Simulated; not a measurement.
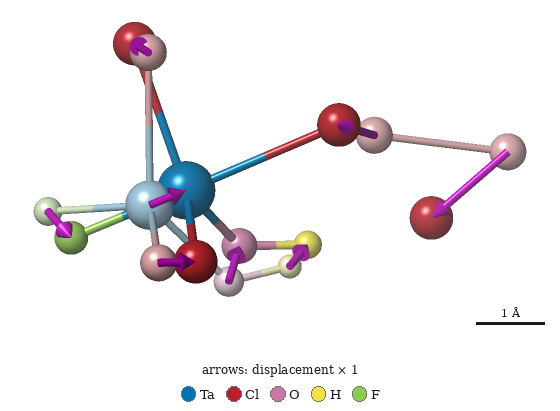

A relaxation of TaHOCl$_{4}$F (multiplicity 2). The starting structure is drawn faded, the final one solid; purple arrows show the displacements, at their true length. The two geometries are superimposed by the best rigid fit.

The picture is a ball-and-stick view, seen at a tilt.

The run was meant to prepare an end point of a later path (reaction) calculation, from a guessed geometry; whether the relaxed structure still is that end point isn't judged here.

Theory: UKS PBE/def2-SVP.

Input
```yaml
crystal:
  periodic: [false, false, false]
  atoms:
    - { symbol: Ta, position_ang: [-0.689825, -0.061795, -0.060326] }
    - { symbol: Cl, position_ang: [2.966343, -0.182978, 0.056554] }
    - { symbol: O, position_ang: [0.278594, -0.285162, 1.532945] }
    - { symbol: H, position_ang: [1.260744, -0.332224, 1.626463] }
    - { symbol: Cl, position_ang: [-0.142031, -0.127158, -2.30412] }
    - { symbol: Cl, position_ang: [-1.398486, 2.120717, 0.133174] }
    - { symbol: F, position_ang: [-1.811965, -1.564709, 0.013652] }
    - { symbol: Cl, position_ang: [4.861926, -0.016491, 0.908757] }
magnetization:
  spin_polarized: true
  initial_magnetization: 1
basis:
  gaussian: { orbitals: def2-SVP }
hamiltonian:
  xc: pbe
relax:
  f_tol: 0.03
  max_steps: 50
output:
  orbitals: {}
```

Run as
```bash
dft run input.yaml --threads 4 --pin off --max-ram 5120MiB --backend cpu --events-out ev --progress --plain --runs-dir out
```

Question: Which element moves most?

Answer: Chlorine: up to 1.51 Å, against 0.83 Å for oxygen.

Question: Describe the change and its energy.

Answer: The largest move after the best rigid fit is that of Cl8, 1.51 Å. Largest moves by element: Cl 1.51 Å, O 0.83 Å, F 0.82 Å, H 0.66 Å, Ta 0.59 Å. Near-neighbour distances that change, for instance: H4–Cl8 3.686 → 1.891 Å, Ta1–Cl2 3.660 → 2.495 Å, Cl2–Cl8 2.085 → 2.668 Å, O3–H4 0.988 → 1.037 Å. New bonds form, among them: Ta1–Cl2 (3.66 → 2.49 Å). Bond angles that change, for instance: Cl6–Ta1–F7 124.9° → 93.3°, Cl5–Ta1–Cl6 100.4° → 121.6°, O3–Ta1–Cl6 101.5° → 117.5°. The energy falls by 2.033 eV in 22 accepted moves (24 points after the start). The largest force component goes from 1.5 to 0.026 eV/Å. The line search rejected the trial steps at points 13, 20 of the run, counted from 0.

Limits of the set-up: the start holds two separate molecules, 2.3 Å apart at their closest, whose relative position is a soft coordinate and is computed without a dispersion correction.

Run time: the PBE/def2-SVP relaxation behind this (8 atoms in its input) took 2.1 min on 4 threads of Arm Neoverse V2, with a peak memory of 0.3 GiB. The host was shared, so the time is rough. The program was a development build.
